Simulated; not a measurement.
Redistribution: C4H10O + C2H4F2 → C3H7FO + C3H7F

Gas-phase species: C4H10O (diethyl ether) `CCOCC`, singlet; C2H4F2 (1,1-difluoroethane) `CC(F)F`, singlet; C3H7FO `CCOCF`, singlet; C3H7F (2-fluoropropane) `CC(C)F`, singlet. The partners trade CH3 for F; both sit on C, so the bond types are kept.

Shapes, held fixed at every level: PBE0-D4/def2-TZVP. Flexible molecules stand in one conformer, not always the lowest. Programs: an electronic-structure code. The zero-point and thermal change to 298 K, harmonic and unscaled (PBE0-D4/def2-TZVP), is +0.9 kJ/mol.

| level | kind | ΔH(298 K) (kJ/mol) | less CCSD(T)/CBS estimate |
| --- | --- | --- | --- |
| HF/def2-SVP | Hartree–Fock | -0.3 | +2.5 |
| HF/def2-TZVPP | Hartree–Fock | -2.6 | +0.2 |
| SPW92/def2-TZVPP | LDA | +0.8 | +3.6 |
| BHLYP-D4/def2-TZVPP | global hybrid | -2.1 | +0.7 |
| PBE0-D4/def2-TZVPP | global hybrid | -0.7 | +2.1 |
| wB97X-V/def2-TZVPP | range-separated hybrid | -2.4 | +0.4 |
| CCSD(T)/def2-SVP | coupled cluster or CI | +2.6 | +5.4 |
| CCSD(T)/CBS estimate | coupled cluster or CI | -2.8 | 0.0 |

The highest level, CCSD(T)/CBS estimate, gives ΔH(298 K) = -2.8 kJ/mol; the levels span -2.8 to +2.6. That is about zero within the method's error. They disagree on the sign: 2 of 8 are positive. The column of differences is taken from that level and isn't an error. No measured value is set beside it here. The CBS estimate extrapolates MP2 from def2-TZVPP and def2-QZVPP and adds CCSD(T) − MP2 in the triple-zeta set, cores frozen.

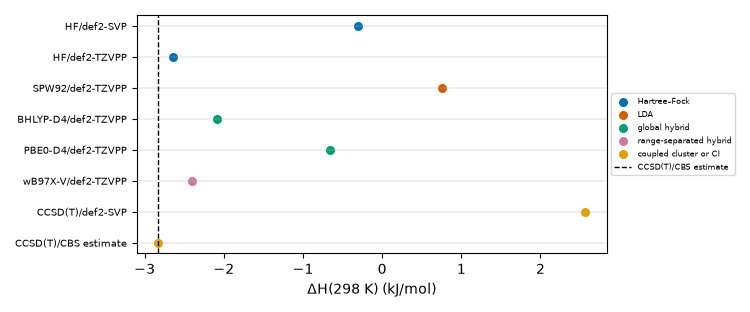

The values of the table, level by level.

Timing: 32 timed runs behind this (inputs of 8 to 15 atoms) needed 0.85 s to 2.9 min of wall time each (median 4.3 s), on 2 to 4 threads of Arm Neoverse V2 or Intel Xeon 6975P-C (where recorded). Among them: BHLYP-D4/def2-TZVPP single point (4 runs), 1.8 to 2.5 s each; PBE0-D4/def2-TZVP vibrational analysis (4 runs), 87 s to 2 min each. This isn't a like-for-like benchmark. Some hosts were shared, so the times are rough. The program was a development build.
